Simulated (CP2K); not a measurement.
# PM3 run of C2H4B2O (SMILES BC#CBO)

Aim: the vertical singlet–triplet gap of C2H4B2O at PM3, from 2 runs. 

The calculation is run with CP2K 2026.2.

2 further runs of the same task are left out: 1 that didn't finish, 1 set aside as unsound or not needed.

### Step 1. The molecule

C2H4B2O has 9 atoms, charge 0, and is taken as a singlet. As SMILES, `BC#CBO`. The shape is that of a GFN2-xTB optimisation. This is one conformer, not always the lowest.

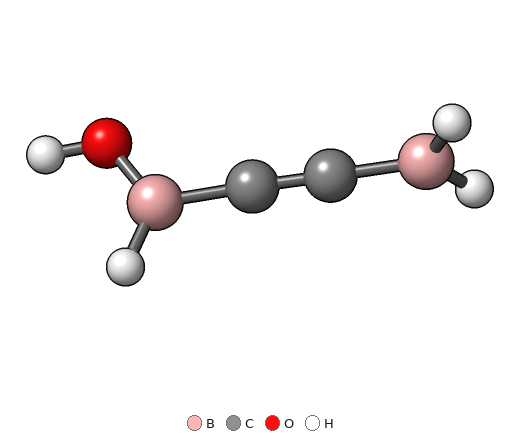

Viewed from a chosen angle; boron pink, carbon grey, oxygen red, hydrogen white.

### Step 2. Energy and gradient at PM3

Input file calc.inp:

```
&GLOBAL
 PROJECT calc
 RUN_TYPE ENERGY_FORCE
 PRINT_LEVEL MEDIUM
&END

&FORCE_EVAL
 METHOD Quickstep
 &DFT
  &QS
   METHOD PM3
   EPS_DEFAULT 1.0E-10
   &SE
    &COULOMB
     CUTOFF [angstrom] 50
     RC_RANGE [angstrom] 0
    &END
    &EXCHANGE
     CUTOFF [angstrom] 50
     RC_RANGE [angstrom] 0
    &END
   &END
  &END
  &POISSON
   PERIODIC NONE
   POISSON_SOLVER ANALYTIC
  &END
  &SCF
   SCF_GUESS ATOMIC
   EPS_SCF 1.0E-06
   MAX_SCF 100
   ADDED_MOS 4
   &DIAGONALIZATION
    ALGORITHM STANDARD
   &END
   &MIXING
    METHOD DIRECT_P_MIXING
    ALPHA 0.4
   &END
  &END
  # extra output
  &PRINT
   &MOMENTS
    PERIODIC F
    REFERENCE COM
    MAX_MOMENT 1
   &END
   &MO ON
    ENERGIES T
    OCCUPATION_NUMBERS T
    NDIGITS 6
    &EACH
     QS_SCF 0
    &END
    ADD_LAST NUMERIC
   &END
   &HIRSHFELD OFF
   &END
  &END
 &END
 # structure
 &SUBSYS
  # vacuum box
  &CELL
   ABC 15.7 13.9 18.2
   PERIODIC NONE
  &END
  &COORD
   B      1.061260    -0.240990     2.287470
   C      0.372330    -0.079490     0.977460
   C     -0.179740     0.039190    -0.103920
   B     -0.905840     0.222440    -1.420690
   O     -0.243550    -0.013750    -2.558760
   H      1.016680    -1.271930     2.839790
   H      1.640070     0.663610     2.751920
   H     -2.038040     0.571030    -1.396950
   H     -0.723180     0.109890    -3.376330
  &END
  &TOPOLOGY
   &CENTER_COORDINATES
   &END
  &END
 &END
 &PRINT
  &FORCES ON
  &END
 &END
&END
```

The run is started by

```bash
$ OMP_NUM_THREADS=1 cp2k.psmp -i calc.inp -o calc.out
```

Output (excerpt; [...] marks lines left out):

```text
CP2K| version string:                                       CP2K version 2026.2
[...]
 GLOBAL| Method name                                                        CP2K
[...]
 GLOBAL| Run type                                                   ENERGY_FORCE
[...]
                             - Atoms:                                          9
[...]
                             - Spherical basis functions:                     24
[...]
 Number of electrons:                                                         24
[...]
     1 P_Mix/Diag. 0.40E+00    0.0     0.91905304       -19.7461183207 -1.97E+01
[...]
    18 DIIS/Diag.  0.44E-06    0.0     0.00000074       -25.9909824807 -1.30E-11
  *** SCF run converged in    18 steps ***
  Core-core repulsion energy [eV]:                           1306.62388120069500
  Core Hamiltonian energy [eV]:                             -1104.60563861862306
  Two-electron integral energy [eV]:                        -1818.53768734787127
  Electronic energy [eV]:                                   -2013.87448229255847
  Total energy [eV]:                                         -707.25060109186381
  Atomic reference energy [eV]:                               706.52513783084623
  Heat of formation [kcal/mol]:                               -16.72958155646367
[...]
 SE_DIPOLE| Moment [Debye]          0.95422059      -0.27249274       1.03232922
 SE_DIPOLE| Derivative [a.u.]       0.00000000       0.00000000       0.00000000
 ENERGY| Total FORCE_EVAL ( QS ) energy [hartree]            -25.990982480719246
 FORCES| Atomic forces [hartree/bohr]
 FORCES|   Atom     x               y               z               |f|
 FORCES|      1 -3.70056977E-03  8.85627918E-04 -6.70234587E-03   7.70713913E-03
 FORCES|      2 -2.21891264E-02  3.95500904E-03 -4.50982427E-02   5.04167722E-02
 FORCES|      3  2.13901157E-02 -3.85441411E-03  3.67015985E-02   4.26544358E-02
 FORCES|      4 -4.61249907E-03  1.11539324E-03  7.08887725E-04   4.79810083E-03
 FORCES|      5  1.22696563E-02 -4.23006895E-03 -1.53534501E-02   2.01038897E-02
 FORCES|      6  1.42194716E-03 -6.88591408E-03  6.75462993E-03   9.75001394E-03
 FORCES|      7  5.40985228E-03  5.45054250E-03  6.28253192E-03   9.92195155E-03
 FORCES|      8 -8.36607923E-03  2.55645900E-03 -9.04211411E-04   8.79456438E-03
 FORCES|      9 -1.62329696E-03  1.00736544E-03  1.76106020E-02   1.77139262E-02
 FORCES| Sum     0.00000000E+00  2.49800181E-16  3.01841885E-16
 FORCES| Total atomic force                                       3.91801804E-16
[...]
```

It took 0.22 s on 1 thread of Arm Neoverse V2, shared host.

### Step 3. The triplet at the same level

Input file run.inp:

```
&GLOBAL
  PROJECT_NAME run
  RUN_TYPE ENERGY_FORCE
  PRINT_LEVEL MEDIUM
&END GLOBAL

&FORCE_EVAL
  METHOD QUICKSTEP
  &DFT
    MULTIPLICITY 3
    UKS T
    &QS
      METHOD PM3
      EPS_DEFAULT 1.0E-10
      &SE
        &COULOMB
          CUTOFF [angstrom] 50
          RC_RANGE [angstrom] 0
        &END COULOMB
        &EXCHANGE
          CUTOFF [angstrom] 50
          RC_RANGE [angstrom] 0
        &END EXCHANGE
      &END SE
    &END QS
    ! cluster boundary conditions
    &POISSON
      PERIODIC NONE
      POISSON_SOLVER ANALYTIC
    &END POISSON
    &SCF
      SCF_GUESS ATOMIC
      EPS_SCF 1.0E-06
      MAX_SCF 80
      ADDED_MOS 2
      &DIAGONALIZATION
        ALGORITHM STANDARD
      &END DIAGONALIZATION
      &MIXING
        METHOD DIRECT_P_MIXING
        ALPHA 0.4
      &END MIXING
    &END SCF
    &PRINT
      &MOMENTS
        PERIODIC F
        REFERENCE COM
        MAX_MOMENT 1
      &END MOMENTS
      &MO ON
        ENERGIES T
        OCCUPATION_NUMBERS T
        NDIGITS 6
        &EACH
          QS_SCF 0
        &END EACH
        ADD_LAST NUMERIC
      &END MO
      &HIRSHFELD OFF
      &END HIRSHFELD
    &END PRINT
  &END DFT
  ! atoms, cell and kinds
  &SUBSYS
    ! box in angstrom
    &CELL
      ABC 15.7 13.9 18.2
      PERIODIC NONE
    &END CELL
    &COORD
      B      1.061260    -0.240990     2.287470
      C      0.372330    -0.079490     0.977460
      C     -0.179740     0.039190    -0.103920
      B     -0.905840     0.222440    -1.420690
      O     -0.243550    -0.013750    -2.558760
      H      1.016680    -1.271930     2.839790
      H      1.640070     0.663610     2.751920
      H     -2.038040     0.571030    -1.396950
      H     -0.723180     0.109890    -3.376330
    &END COORD
    &TOPOLOGY
      &CENTER_COORDINATES
      &END CENTER_COORDINATES
    &END TOPOLOGY
  &END SUBSYS
  ! extra output
  &PRINT
    &FORCES ON
    &END FORCES
  &END PRINT
&END FORCE_EVAL
```

The run is started by

```bash
$ OMP_NUM_THREADS=1 cp2k.psmp -i run.inp > run.out 2>&1
```

Output (excerpt; [...] marks lines left out):

```text
CP2K| version string:                                       CP2K version 2026.2
[...]
 GLOBAL| Method name                                                        CP2K
[...]
 GLOBAL| Run type                                                   ENERGY_FORCE
[...]
                             - Atoms:                                          9
[...]
                             - Spherical basis functions:                     24
[...]
 Number of electrons:                                                         13
[...]
     1 P_Mix/Diag. 0.40E+00    0.0     0.44033403       -19.7461183207 -1.97E+01
[...]
    28 DIIS/Diag.  0.39E-06    0.0     0.00000089       -25.8449051971  9.41E-12
  *** SCF run converged in    28 steps ***
  Core-core repulsion energy [eV]:                           1306.62388120069500
  Core Hamiltonian energy [eV]:                             -1102.63649684619577
  Two-electron integral energy [eV]:                        -1814.52604081775780
  Electronic energy [eV]:                                   -2009.89951725507444
  Total energy [eV]:                                         -703.27563605437979
  Atomic reference energy [eV]:                               706.52513783084623
  Heat of formation [kcal/mol]:                                74.93529708315425
[...]
 ENERGY| Total FORCE_EVAL ( QS ) energy [hartree]            -25.844905197099230
 FORCES| Atomic forces [hartree/bohr]
 FORCES|   Atom     x               y               z               |f|
 FORCES|      1 -5.36195121E-02  1.28252389E-02 -1.01228005E-01   1.15267722E-01
 FORCES|      2  4.37125628E-02 -1.09070795E-02  8.17544713E-02   9.33463771E-02
 FORCES|      3 -1.01318295E-02  2.80989012E-03 -2.58497475E-02   2.79062520E-02
 FORCES|      4 -6.06586332E-03  1.38121677E-03 -5.24114946E-03   8.13462385E-03
 FORCES|      5  1.07845267E-02 -3.66730408E-03 -1.31048218E-02   1.73635103E-02
 FORCES|      6  8.37669532E-03 -1.56714428E-02  2.43252042E-02   3.01243872E-02
 FORCES|      7  1.67139947E-02  9.79484160E-03  2.32343552E-02   3.02511455E-02
 FORCES|      8 -8.40382056E-03  2.50499487E-03 -1.14474439E-03   8.84362137E-03
 FORCES|      9 -1.36675409E-03  9.29644121E-04  1.72544372E-02   1.73334318E-02
 FORCES| Sum     2.91433544E-16  2.42861287E-16  1.26634814E-15
 FORCES| Total atomic force                                       1.32195035E-15
[...]
```

Run time: 0.26 s. Hardware: 1 thread of Arm Neoverse V2, shared host.

### Step 4. Results

At PM3:

| quantity | value |
| --- | --- |
| singlet: total energy | -25.99098 Eh |
| singlet: dipole moment | 1.43 D |
| singlet: HOMO energy | -10.29 eV |
| singlet: LUMO energy | 0.48 eV |
| singlet: HOMO–LUMO gap | 10.77 eV |
| singlet: heat of formation at this unrelaxed shape | -16.7 kcal/mol |
| singlet: largest force on an atom | 2.593 eV/Å |
| triplet: total energy | -25.84491 Eh |
| triplet: dipole moment | 2.28 D |
| triplet: HOMO energy (highest over α and β) | -6.70 eV |
| triplet: LUMO energy (lowest over α and β) | -3.42 eV |
| triplet: heat of formation at this unrelaxed shape | 74.9 kcal/mol |
| triplet: largest force on an atom | 5.927 eV/Å |
| vertical energy of the triplet above the singlet | 3.975 eV |

**Reading.** At this shape the triplet lies 3.97 eV (384 kJ/mol) above the singlet. The largest force (singlet) is 2.59 eV/Å: the shape isn't a stationary point for this species at this level.
